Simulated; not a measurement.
# Work function of Sr/Ir(111)

A slab of Sr/Ir(111) between vacuum on both sides (PBE, 7 × 7 k-points in the plane). The curve is the electrostatic potential energy of an electron, averaged over planes parallel to the surface; zero is the Fermi level.

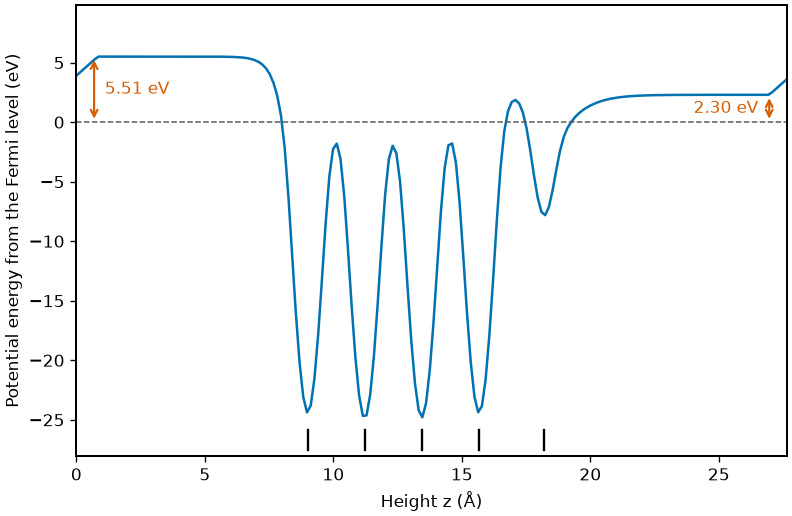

Away from the slab the potential is flat, and its height above the Fermi level is the work function: 2.30 eV on the upper face and 5.51 eV on the lower one. The difference of 3.21 eV is the step that the slab's dipole makes between its two sides. The kink at the cell's edge is the counter-step of the dipole correction. The ticks at the foot mark the five atomic layers, the adsorbate among them, 9.2 Å from the first to the last. There is one Sr atom to 25.5 Å² of surface. Sr sits on the upper face alone, in fcc hollows; whether it would rather sit elsewhere isn't told here. The lower face is bare. Near the atoms the curve depends on how their cores are smoothed; only its flat parts count here. With so few layers the work function can still change by about a tenth of an eV as the slab grows.

Unless a measurement is named, the values are calculated.

Cost of the run (relaxation of atoms and DOS, PBE, SrIr16, 17 atoms, k-mesh 7×7×1, cutoff 420 eV): 5 min of wall time on 4 threads of Arm Neoverse V1, shared host.
